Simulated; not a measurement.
# BAs seen along its three axes

BAs (space group P6₃/mmc, No. 194); a = 3.267 Å and c = 5.435 Å. The picture shows the structure after relaxing cell and atoms with PBE.

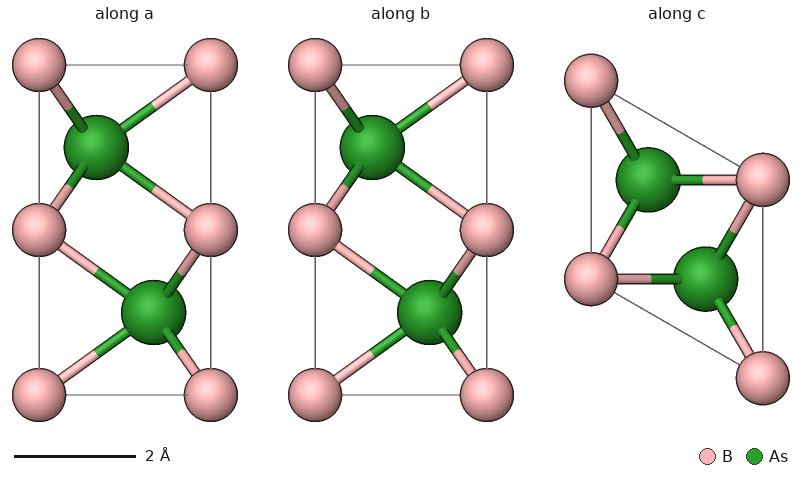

Down c the outline of the cell is a rhombus with angles of 60° and 120°, 3.27 Å on a side. The other two views show the cell's height c = 5.43 Å.

Atoms that lie behind one another merge in such a view: the 14 balls drawn show at 8 places down a, 8 places down b and 6 places down c.

The structure was constructed for the calculation and doesn't come from an experiment.

Run time: 5.8 s on 4 threads of Arm Neoverse V1, shared host (cell relaxation, PBE, BAs, 4 atoms, k-mesh 15×15×8, cutoff 420 eV).
